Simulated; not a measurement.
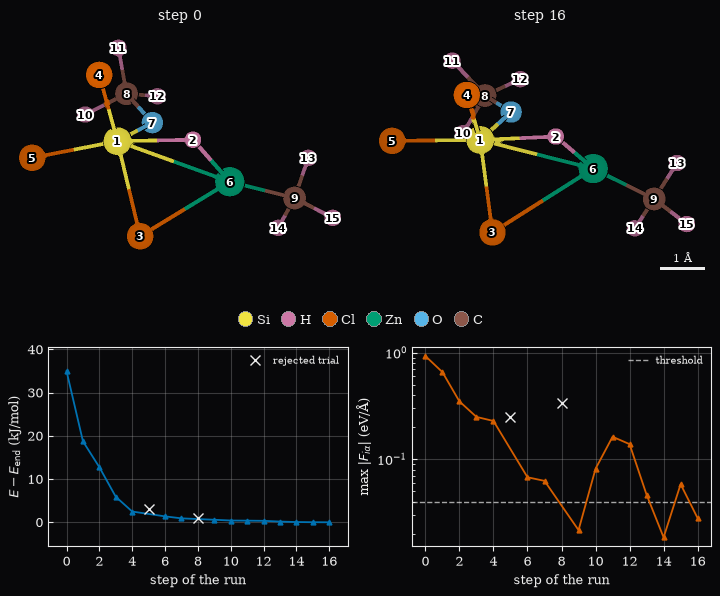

First and last geometry of a constrained relaxation of C$_{2}$H$_{7}$Cl$_{3}$OSiZn, with the history of the run. A ball-and-stick model, seen from a free direction.

The reaction that was planned forms Si1–O7, H2–Zn6 and breaks Si1–H2, Zn6–O7 (atoms numbered from 1 in input order).

Level of theory: RKS PBE0-D4/def2-SVP. (held fixed: the distance between atoms 1 (Si) and 7 (O), the distance between atoms 2 (H) and 6 (Zn), the distance between atoms 1 (Si) and 2 (H), the distance between atoms 6 (Zn) and 7 (O), counting from 1; force threshold 0.04 eV/Å; at most 150 steps)

What do the curves and the structures tell?

It converged. The atom that moves furthest after the best rigid fit is H11 (0.69 Å). By element the largest moves are H 0.69 Å, Cl 0.67 Å, Zn 0.34 Å, O 0.25 Å, C 0.11 Å, Si 0.07 Å. Near-neighbour distances that change, for instance: Cl3–Zn6 2.449 → 2.824 Å, Si1–Cl3 2.229 → 2.125 Å, Zn6–C9 1.997 → 1.938 Å, Si1–Cl5 2.065 → 2.105 Å. Bond angles that change, for instance: Cl3–Si1–Cl4 141.9° → 120.3°, Cl3–Si1–O7 96.1° → 109.3°, Cl3–Si1–Zn6 57.1° → 69.2°. Among other motions, torsion angles change about Si1–O7 by about 25°. After 14 accepted moves (16 points after the start) the energy has fallen by 35.0 kJ/mol. The largest force component left free by the constraints goes from 0.93 to 0.028 eV/Å. The line search rejected the trial steps at points 5, 8 of the run, counted from 0. The forces were under the threshold at step 9 (counted from 0), but the run went on from there.

Cost: the PBE0-D4/def2-SVP run behind this (15 atoms in its input) took 51 s on one NVIDIA H100 GPU, with 4 threads of AMD EPYC 7R13. The command was `dft run in.yaml --threads 4 --pin off --events-out ev --progress --plain --max-ram 66560MiB --backend cuda --devices 0, --max-vram 37GiB`. The host and GPU were shared, and the program was a development build.
